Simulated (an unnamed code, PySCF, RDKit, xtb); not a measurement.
# BSiNH2ClF: a search for the lowest isomer, part 2 of 2

Only the formula BSiNH2ClF is given. Aim: find the structure of lowest free energy at 298.15 K, then its properties.

xtb, the unnamed code and PySCF; isolated molecules.

## Step 11: c556a at CCSD(T)/def2-SVP

Contents of input.yaml:

```yaml
crystal:
  periodic: [false, false, false]
  atoms:
    - {symbol: B, position_ang: [-2.589345, 1.045785, -1.676241]}
    - {symbol: Cl, position_ang: [1.002190, -1.193068, -0.744172]}
    - {symbol: F, position_ang: [-2.983402, 2.198592, -1.139901]}
    - {symbol: N, position_ang: [-1.369562, 0.453137, -1.241293]}
    - {symbol: Si, position_ang: [-0.772337, -1.062686, -1.891356]}
    - {symbol: H, position_ang: [-3.272820, 0.523075, -2.521824]}
    - {symbol: H, position_ang: [-0.844716, 0.955977, -0.520650]}
basis:
  gaussian:
    orbitals: def2-SVP
correlation:
  method: ccsd_t
  frozen_orbitals: {H: 0, F: 1, Cl: 5, "N": 1, Si: 5, B: 1}
```

Command:

```
$ dft run input.yaml --threads 1 --pin off --max-ram 2610MiB --events-out events.jsonl --progress --plain --runs-dir runs
```

What it wrote, shortened:

```text
Warning: RAYON_NUM_THREADS=1 ignored (pool sized by the plan → 1); use --threads N
Functional definition: HF
  name "HF"
[...]
843 factors; integrals over basis functions are off by at most 8.1e-4 eV
[...]
mean field -25250.72263427 eV, -927.9469412549 hartree, gradient 2.6e-6 eV, S^2 0.000000; 0 other end points of the search recorded, 0 dependent functions left out
13 core orbitals not correlated: weight in the atoms' cores, before any rotation towards them, 1.000 or more for the frozen orbitals, at most 0.000 for the correlated occupied ones
reference -25250.72263427 eV, -927.9469412549 hartree; 14, 14 occupied and 61, 61 virtual orbitals, 843 factors
second order -17.35313393 eV of doubles, -0.00000000 eV of singles
cycle   1  -17.88241355 eV  change   -5.3e-1 eV  update   1.1e-1
[...]
cycle   9  -18.43441919 eV  change   -4.0e-6 eV  update   2.9e-5
perturbative correction -0.47449542 eV, -0.0174373849 hartree
Total energy: -25269.63154888 eV, -928.6418310498 hartree
```

Wall time 5.7 s (1 thread of Arm Neoverse V2, shared host).

## Step 12: The ranking

Energies in kcal/mol from c781a; G adds the thermal terms to the CCSD(T)/def2-SVP + MP2/def2-TZVPP - MP2/def2-SVP energy. The columns left of the relaxed level are at the tight-binding geometries.

```csv
label,SMILES,spin,GFN2-xTB,HF/STO-3G,r2SCAN-D4/def2-SVP,"r2SCAN-D4/def2-SVP, relaxed",HF/def2-SVP,MP2/def2-SVP,CCSD(T)/def2-SVP + MP2/def2-TZVPP - MP2/def2-SVP,G,share at equilibrium,T1
c781a,B=N[Si@H](F)Cl,singlet,0.0,0.0,0.0,0.0,0.0,0.0,0.0,0.0,100.0 %,0.015
c556a,FBN[Si]Cl,singlet,22.8,-32.2,5.3,5.7,7.4,9.2,11.4,13.6,< 0.1 %,0.014
c556b,FBN[Si]Cl,singlet,22.9,-32.3,5.9,6.8,8.2,10.5,12.4,14.5,< 0.1 %,0.014
```

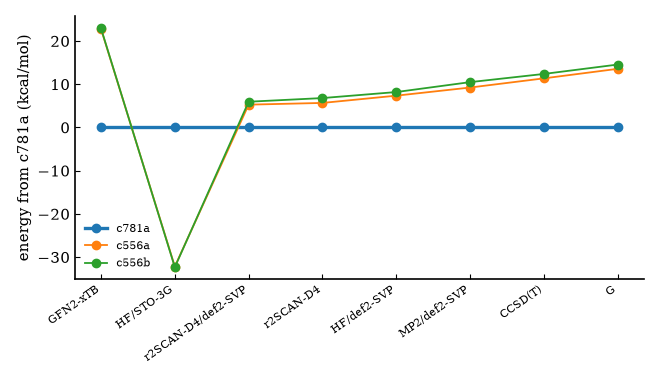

The finalists at each level, measured from c781a.

Lowest found: c781a, `B=N[Si@H](F)Cl`, a singlet of point group C1. Bond lengths: B1–N4 1.259 Å, Cl2–Si5 2.055 Å, F3–Si5 1.615 Å, N4–Si5 1.694 Å, B1–H6 1.180 Å, Si5–H7 1.474 Å. Angles: B1–N4–Si5 179.3°, Cl2–Si5–F3 107.2°, Cl2–Si5–N4 110.1°, F3–Si5–N4 109.3°, N4–B1–H6 179.9°, Cl2–Si5–H7 109.5°, F3–Si5–H7 108.3°, N4–Si5–H7 112.4°.

```xyz
7

B    -0.8495    1.9182   -1.0252
Cl   -3.2085   -1.0703    0.5785
F    -0.2756   -1.2874    0.9552
N    -1.0853    1.0337   -0.1608
Si   -1.4212   -0.1500    1.0034
H    -0.6269    2.7491   -1.8336
H    -1.4656    0.4033    2.3694
```

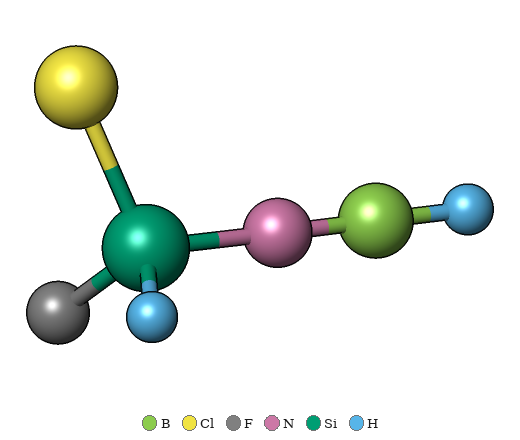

The lowest structure found, seen from a chosen angle (boron green, chlorine yellow, fluorine grey, nitrogen pink, silicon teal, hydrogen blue).

## Step 13: Density, orbitals and dipole (PBE0/def2-TZVPD)

Contents of input.yaml:

```yaml
basis:
  gaussian:
    orbitals: def2-TZVPD
crystal:
  periodic: [false, false, false]
  atoms:
    - {symbol: B, position_ang: [-0.849505, 1.918228, -1.025166]}
    - {symbol: Cl, position_ang: [-3.208495, -1.070315, 0.578457]}
    - {symbol: F, position_ang: [-0.275590, -1.287374, 0.955232]}
    - {symbol: N, position_ang: [-1.085282, 1.033690, -0.160797]}
    - {symbol: Si, position_ang: [-1.421169, -0.149966, 1.003392]}
    - {symbol: H, position_ang: [-0.626911, 2.749052, -1.833551]}
    - {symbol: H, position_ang: [-1.465571, 0.403276, 2.369411]}
total_charge: 0
hamiltonian:
  xc: pbe0
output:
  forces: true
  orbitals: {seedname: orbitals}
```

Command:

```
$ dft run input.yaml --threads 1 --pin off --max-ram 2610MiB --events-out events.jsonl --progress --plain --runs-dir runs
```

What it wrote, shortened:

```text
Warning: RAYON_NUM_THREADS=1 ignored (pool sized by the plan → 1); use --threads N
Functional definition: PBE0
  name "PBE0"
[...]
1247 factors; their error is unknown
[...]
mean field -25310.29202953 eV, -930.1360761531 hartree, gradient 5.4e-5 eV, S^2 0.000000; 0 other end points of the search recorded, 0 dependent functions left out
[...]
reference -25310.29207695 eV, -930.1360778959 hartree; 27, 27 occupied and 194, 194 virtual orbitals, 1247 factors
[...]
Atom 2 at    -0.275590    -1.287374     0.955232 Å, force    -0.660202     0.647200     0.042130 eV/Å
Atom 3 at    -1.085282     1.033690    -0.160797 Å, force     0.059866     0.192827    -0.181361 eV/Å
Atom 4 at    -1.421169    -0.149966     1.003392 Å, force     0.442855    -0.348234    -0.404300 eV/Å
Atom 5 at    -0.626911     2.749052    -1.833551 Å, force    -0.045427    -0.164686     0.162844 eV/Å
Atom 6 at    -1.465571     0.403276     2.369411 Å, force     0.000554    -0.069758    -0.103780 eV/Å
Dipole moment:     0.081743     0.575018    -0.204000 e Å
```

Run time: 11 s. Hardware: 1 thread of Arm Neoverse V2, shared host; peak memory 0.56 GiB.

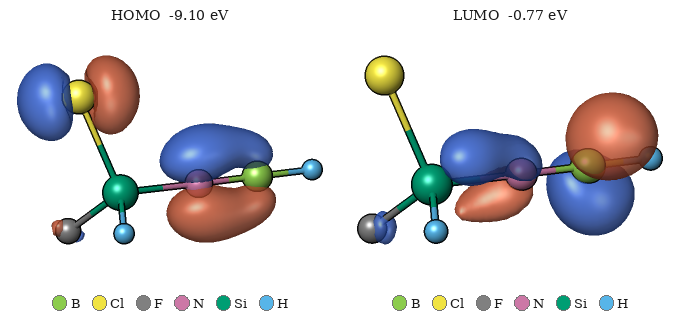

Frontier orbitals of this run, surfaces at ±0.2 Å^-3/2.

## Step 14: Frequencies after a tight-binding relaxation (GFN2-xTB)

Contents of start.xyz:

```xyz
7
c781a
B     -0.849505     1.918228    -1.025166
Cl    -3.208495    -1.070315     0.578457
F     -0.275590    -1.287374     0.955232
N     -1.085282     1.033690    -0.160797
Si    -1.421169    -0.149966     1.003392
H     -0.626911     2.749052    -1.833551
H     -1.465571     0.403276     2.369411
```

Command:

```
$ xtb start.xyz --gfn 2 --ohess tight
```

What it wrote, shortened:

```text
[...]
         ::                     SUMMARY                     ::
         :::::::::::::::::::::::::::::::::::::::::::::::::::::
         :: total energy             -16.339620975073 Eh    ::
         :: gradient norm              0.000128031978 Eh/a0 ::
         :: HOMO-LUMO gap              5.681489159141 eV    ::
         ::.................................................::
         :: SCC energy               -16.465161463584 Eh    ::
         :: -> isotropic ES            0.056741072854 Eh    ::
         :: -> anisotropic ES          0.002669181805 Eh    ::
         :: -> anisotropic XC          0.004995955721 Eh    ::
         :: -> dispersion             -0.004776120495 Eh    ::
         :: repulsion energy           0.125540488511 Eh    ::
         :: add. restraining           0.000000000000 Eh    ::
         :: total charge               0.000000000000 e     ::
         :::::::::::::::::::::::::::::::::::::::::::::::::::::
[...]
          | TOTAL ENERGY              -16.339620975082 Eh   |
          | TOTAL ENTHALPY            -16.302535322554 Eh   |
          | TOTAL FREE ENERGY         -16.341110086461 Eh   |
          | GRADIENT NORM               0.000128057259 Eh/α |
[...]
```

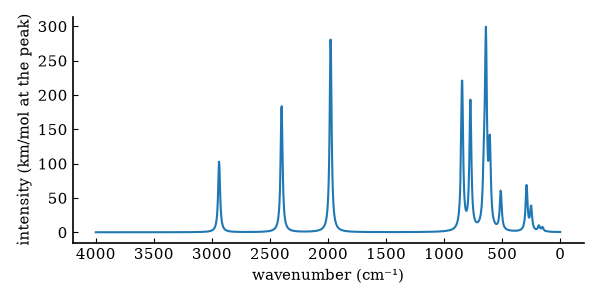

Harmonic infrared spectrum, unscaled, lines broadened by 10 cm⁻¹.

## Step 15: Electronic excitations (TD-PBE0/def2-SVPD)

An in-house driver calls PySCF's response routines at TD-PBE0/def2-SVPD; it has no typed input.

What it wrote:

```text
coarse grid: 7728 points
cycle   1  E = -929.4765583475  dE =  3.987e-01  |g| = 6.661e-01  |ddm| = 9.544e+00
cycle   2  E = -929.3164081944  dE =  1.602e-01  |g| = 1.102e+00  |ddm| = 2.027e+00
cycle   3  E = -929.5637562977  dE = -2.473e-01  |g| = 1.473e-01  |ddm| = 1.126e+00
cycle   4  E = -929.5691507161  dE = -5.394e-03  |g| = 4.826e-02  |ddm| = 2.532e-01
cycle   5  E = -929.5695963688  dE = -4.457e-04  |g| = 1.718e-02  |ddm| = 5.681e-02
cycle   6  E = -929.5696552254  dE = -5.886e-05  |g| = 2.371e-03  |ddm| = 2.443e-02
cycle   7  E = -929.5696566418  dE = -1.416e-06  |g| = 4.676e-04  |ddm| = 4.720e-03
final grid: 68224 points
cycle   8  E = -929.6716686112  dE = -1.157e-05  |g| = 2.482e-03  |ddm| = 5.270e-02
cycle   9  E = -929.6716673580  dE =  1.253e-06  |g| = 3.541e-03  |ddm| = 1.410e-02
cycle  10  E = -929.6716701127  dE = -2.755e-06  |g| = 7.198e-04  |ddm| = 4.064e-03
cycle  11  E = -929.6716702430  dE = -1.303e-07  |g| = 9.897e-05  |ddm| = 1.376e-03
cycle  12  E = -929.6716702455  dE = -2.483e-09  |g| = 4.329e-05  |ddm| = 3.696e-04
cycle  13  E = -929.6716702459  dE = -4.247e-10  |g| = 1.568e-05  |ddm| = 1.080e-04
converged SCF energy = -929.6716702459

Static polarisability (au): isotropic 58.231, principal 46.339 53.943 74.410

Singlet excitations
state   eV       nm        f      main configurations
  1   6.5879    188.2   0.00102   H->L 0.44, H-1->L 0.31, H->L+1 0.13
  2   6.7463    183.8   0.00124   H->L+1 0.42, H-1->L 0.35
  3   6.7849    182.7   0.00152   H-1->L+1 0.44, H->L 0.17, H->L+1 0.15
  4   7.5924    163.3   0.01358   H-2->L 0.65, H-1->L 0.21
  5   7.7102    160.8   0.00537   H-2->L+1 0.69, H-1->L+1 0.21
  6   7.8683    157.6   0.10500   H-3->L 0.40, H->L 0.17, H-2->L 0.17
  7   8.0599    153.8   0.00561   H-3->L+1 0.68, H-3->L 0.08
  8   8.4766    146.3   0.03437   H->L+2 0.85

Triplet excitations (Tamm-Dancoff, eV): 5.6630 6.0530 6.0668
```

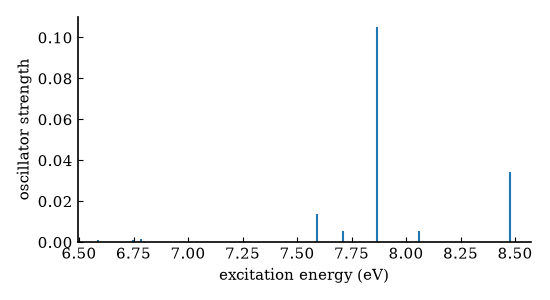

Vertical excitations as sticks.

The roots found:

| excited state | energy (eV) | strength |
| --- | --- | --- |
| 1 | 6.588 | 0.0010 |
| 2 | 6.746 | 0.0012 |
| 3 | 6.785 | 0.0015 |
| 4 | 7.592 | 0.0136 |
| 5 | 7.710 | 0.0054 |
| 6 | 7.868 | 0.1050 |
| 7 | 8.060 | 0.0056 |
| 8 | 8.477 | 0.0344 |

## Step 16: NMR shieldings (GIAO PBE0/pcSseg-1)

An in-house driver calls PySCF's response routines at GIAO PBE0/pcSseg-1; it has no typed input.

What it wrote:

```text
coarse grid: 7728 points
cycle   1  E = -929.8518787073  dE =  4.291e-01  |g| = 7.132e-01  |ddm| = 2.471e+00
cycle   2  E = -929.6972846820  dE =  1.546e-01  |g| = 1.148e+00  |ddm| = 1.176e+00
cycle   3  E = -929.9455199763  dE = -2.482e-01  |g| = 1.542e-01  |ddm| = 7.239e-01
cycle   4  E = -929.9511155427  dE = -5.596e-03  |g| = 4.869e-02  |ddm| = 1.395e-01
cycle   5  E = -929.9515338046  dE = -4.183e-04  |g| = 1.858e-02  |ddm| = 3.269e-02
cycle   6  E = -929.9515948772  dE = -6.107e-05  |g| = 2.049e-03  |ddm| = 1.378e-02
cycle   7  E = -929.9515956951  dE = -8.179e-07  |g| = 4.858e-04  |ddm| = 1.945e-03
final grid: 68224 points
cycle   8  E = -929.9823442677  dE = -2.165e-05  |g| = 3.422e-03  |ddm| = 1.256e-02
cycle   9  E = -929.9823438213  dE =  4.465e-07  |g| = 3.341e-03  |ddm| = 4.503e-03
cycle  10  E = -929.9823458510  dE = -2.030e-06  |g| = 1.196e-03  |ddm| = 2.556e-03
cycle  11  E = -929.9823461370  dE = -2.860e-07  |g| = 2.858e-04  |ddm| = 7.497e-04
cycle  12  E = -929.9823461586  dE = -2.158e-08  |g| = 4.866e-05  |ddm| = 2.626e-04
cycle  13  E = -929.9823461590  dE = -4.543e-10  |g| = 1.666e-05  |ddm| = 4.429e-05
converged SCF energy = -929.9823461590

GIAO shielding tensors (ppm)
atom      isotropic    diamagn.    paramagn.     s11        s22        s33       span
  0 B       88.981     208.337    -119.356     31.739     32.954    202.249    170.510
  1 Cl     857.720    1146.640    -288.919    722.650    817.258   1033.253    310.604
  2 F      307.676     472.163    -164.488    255.202    295.836    371.989    116.787
  3 N      121.202     323.985    -202.783      7.884     21.849    333.872    325.988
  4 Si     393.309     876.267    -482.958    379.275    394.168    406.483     27.208
  5 H       28.685      28.918      -0.233     25.441     25.522     35.091      9.651
  6 H       26.132      26.261      -0.129     22.514     23.656     32.227      9.713
```

Isotropic shieldings, averaged over atoms that the bond graph makes equivalent (absolute, not shifts):

| atoms | shielding (ppm) |
| --- | --- |
| B1 | 89.0 |
| Cl2 | 857.7 |
| F3 | 307.7 |
| N4 | 121.2 |
| Si5 | 393.3 |
| H6 | 28.68 |
| H7 | 26.13 |

## Step 17: The cation at the same geometry (PBE0/def2-TZVPD)

Contents of input.yaml:

```yaml
crystal:
  periodic: [false, false, false]
  atoms:
    - symbol: B
      position_ang: [-0.849505, 1.918228, -1.025166]
    - symbol: Cl
      position_ang: [-3.208495, -1.070315, 0.578457]
    - symbol: F
      position_ang: [-0.275590, -1.287374, 0.955232]
    - symbol: N
      position_ang: [-1.085282, 1.033690, -0.160797]
    - symbol: Si
      position_ang: [-1.421169, -0.149966, 1.003392]
    - symbol: H
      position_ang: [-0.626911, 2.749052, -1.833551]
    - symbol: H
      position_ang: [-1.465571, 0.403276, 2.369411]
basis:
  gaussian: {orbitals: def2-TZVPD}
total_charge: 1
magnetization: {spin_polarized: true, initial_magnetization: 1}
hamiltonian: {xc: {name: PBE0}}
```

Command:

```
$ dft run input.yaml --threads 1 --pin off --max-ram 2610MiB --events-out events.jsonl --progress --plain --runs-dir runs
```

What it wrote, shortened:

```text
Warning: RAYON_NUM_THREADS=1 ignored (pool sized by the plan → 1); use --threads N
[... 2 set-up lines as earlier in the session ...]
[...]
1247 factors; their error is unknown
[...]
mean field -25299.14158419 eV, -929.7263048448 hartree, gradient 9.2e-6 eV, S^2 0.757722; 6 other end points of the search recorded, 0 dependent functions left out
reference -25299.14162844 eV, -929.7263064711 hartree; 27, 26 occupied and 194, 195 virtual orbitals, 1247 factors
Total energy: -25299.14162844 eV, -929.7263064711 hartree
```

Wall time 75 s (1 thread of Arm Neoverse V2, shared host); peak memory 0.94 GiB.

Difference from the parent: 11.15 eV.

## Step 18: The anion at the same geometry (PBE0/def2-TZVPD)

Contents of input.yaml:

```yaml
crystal:
  periodic: [false, false, false]
  atoms:
    - {symbol: B, position_ang: [-0.849505, 1.918228, -1.025166]}
    - {symbol: Cl, position_ang: [-3.208495, -1.070315, 0.578457]}
    - {symbol: F, position_ang: [-0.275590, -1.287374, 0.955232]}
    - {symbol: N, position_ang: [-1.085282, 1.033690, -0.160797]}
    - {symbol: Si, position_ang: [-1.421169, -0.149966, 1.003392]}
    - {symbol: H, position_ang: [-0.626911, 2.749052, -1.833551]}
    - {symbol: H, position_ang: [-1.465571, 0.403276, 2.369411]}
basis:
  gaussian:
    orbitals: def2-TZVPD
total_charge: -1
magnetization:
  spin_polarized: true
  initial_magnetization: 1
hamiltonian:
  xc: {name: PBE0}
scf:
  lower_state_search: off
```

Command:

```
$ dft run input.yaml --threads 1 --pin off --max-ram 2610MiB --events-out events.jsonl --progress --plain --runs-dir runs
```

What it wrote, shortened:

```text
Warning: RAYON_NUM_THREADS=1 ignored (pool sized by the plan → 1); use --threads N
[... 2 set-up lines as earlier in the session ...]
[...]
1247 factors; their error is unknown
[...]
a density is far from that of the atoms, so the factors are made again for it
1497 factors; integrals over basis functions are off by at most 8.9e-4 eV
mean field -25309.56649481 eV, -930.1094132440 hartree, gradient 7.8e-6 eV, S^2 0.750665; 0 other end points of the search recorded, 0 dependent functions left out
reference -25309.56652686 eV, -930.1094144217 hartree; 28, 27 occupied and 193, 194 virtual orbitals, 1497 factors
Total energy: -25309.56652686 eV, -930.1094144217 hartree
Checks for a lower state left out: stability, starts, cluster_reference, orbital_swaps, neighbouring_geometries, increment
```

Wall time 47 s (1 thread of Arm Neoverse V2, shared host); peak memory 0.95 GiB.

Parent less the species with the added electron: -0.73 eV. The extra electron isn't bound at this geometry, so the number measures the basis, not the molecule.

## Step 19: The triplet at the same geometry (PBE0/def2-TZVPD)

input.yaml: that of step 18 with these lines changed.

```diff
@@ -6,3 +6,3 @@
     - {symbol: F, position_ang: [-0.275590, -1.287374, 0.955232]}
-    - {symbol: N, position_ang: [-1.085282, 1.033690, -0.160797]}
+    - {symbol: "N", position_ang: [-1.085282, 1.033690, -0.160797]}
     - {symbol: Si, position_ang: [-1.421169, -0.149966, 1.003392]}
@@ -13,9 +13,6 @@
     orbitals: def2-TZVPD
-total_charge: -1
 magnetization:
   spin_polarized: true
-  initial_magnetization: 1
+  initial_magnetization: 2
 hamiltonian:
   xc: {name: PBE0}
-scf:
-  lower_state_search: off
```

Command:

```
$ dft run input.yaml --threads 1 --pin off --max-ram 2610MiB --events-out events.jsonl --progress --plain --runs-dir runs
```

What it wrote, shortened:

```text
Warning: RAYON_NUM_THREADS=1 ignored (pool sized by the plan → 1); use --threads N
[... 2 set-up lines as earlier in the session ...]
[...]
1247 factors; their error is unknown
[...]
mean field -25304.53299327 eV, -929.9244354742 hartree, gradient 6.0e-6 eV, S^2 2.008253; 4 other end points of the search recorded, 0 dependent functions left out
reference -25304.53304521 eV, -929.9244373828 hartree; 28, 26 occupied and 193, 195 virtual orbitals, 1247 factors
Total energy: -25304.53304521 eV, -929.9244373828 hartree
```

It took 1.8 min on 1 thread of Arm Neoverse V2, shared host; peak memory 0.97 GiB.

It lies 5.76 eV above the singlet.

## Step 20: Stability of the closed-shell solution (PBE0/def2-SVP)

Contents of calc.py:

```python
from pyscf import gto, dft

system = gto.M(
    atom='''
B       -0.849505       1.918228      -1.025166
Cl      -3.208495      -1.070315       0.578457
F       -0.275590      -1.287374       0.955232
N       -1.085282       1.033690      -0.160797
Si      -1.421169      -0.149966       1.003392
H       -0.626911       2.749052      -1.833551
H       -1.465571       0.403276       2.369411
''',
    max_memory=1860,
    basis='def2-svp',
    charge=0,
    spin=0,
    verbose=3,
)

mf = dft.RKS(system)
mf.xc = 'pbe0'
mf = mf.density_fit(auxbasis='def2-universal-jkfit')
mf.max_cycle = 100
mf.grids.level = 3
mf.kernel()
if not mf.converged:
    mf = mf.newton().run(mf.mo_coeff, mf.mo_occ)

etot = mf.e_tot
print('E = %.10f Eh' % etot)
mo_i, mo_e, stable_i, stable_e = mf.stability(internal=True, external=True, return_status=True)
print('stable: internal', stable_i, 'external', stable_e)
```

Command:

```
$ OMP_NUM_THREADS=1 python calc.py
```

What it wrote:

```text
converged SCF energy = -929.648829482054
E = -929.6488294821 Eh
<class 'pyscf.df.df_jk.DFRKS'> wavefunction is stable in the internal stability analysis
<class 'pyscf.df.df_jk.DFRKS'> wavefunction is stable in the real -> complex stability analysis
<class 'pyscf.df.df_jk.DFRKS'> wavefunction is stable in the RHF/RKS -> UHF/UKS stability analysis
stable: internal True external True
```

## Step 21: Results

This closing draws on all 2 parts.

| quantity | value |
| --- | --- |
| lowest structure found | B=N[Si@H](F)Cl, singlet, C1 |
| next finalist | FBN[Si]Cl, singlet, 13.6 kcal/mol higher in G |
| share at equilibrium, among the finalists | 100.0 % |
| funnel | 93 starts, 68 minima at GFN2-xTB, 19 screening runs, 6 relaxed, 3 ranked |
| harmonic wavenumbers, lowest and highest (r2SCAN-D4/def2-SVP) | 112 and 2874 cm⁻¹ |
| rotational constants, same geometry | 0.148, 0.07855, 0.05582 cm⁻¹ |
| dipole moment (PBE0/def2-TZVPD) | 2.96 D |
| HOMO energy (PBE0/def2-TZVPD) | -9.10 eV |
| LUMO energy (PBE0/def2-TZVPD) | -0.77 eV |
| HOMO–LUMO gap (PBE0/def2-TZVPD) | 8.33 eV |
| lowest excitation (TD-PBE0/def2-SVPD) | 6.59 eV (f = 0.001) |
| strongest of the states computed, same level | 7.87 eV (f = 0.105) |
| lowest triplet excitation, same level, Tamm-Dancoff | 5.66 eV |
| vertical ionisation energy | 11.15 eV |
| vertical electron affinity | -0.73 eV (unbound: the value depends on the basis) |
| vertical triplet less singlet | +5.76 eV |

What this shows: `B=N[Si@H](F)Cl` comes out lowest. The margin of 13.6 kcal/mol over the next finalist is beyond the usual error of the last level; it says nothing of structures that weren't ranked. GFN2-xTB, r2SCAN-D4/def2-SVP, r2SCAN-D4/def2-SVP, relaxed, HF/def2-SVP and MP2/def2-SVP already put its bonding pattern lowest among the structures in one piece; HF/STO-3G favours the singlet FBN[Si]Cl. One minimum inside the window was never screened. The search is not exhaustive (a finite list of starts, one conformer a finalist), so a lower isomer can't be ruled out. Patterns outside the rules of the enumeration were met only by chance.
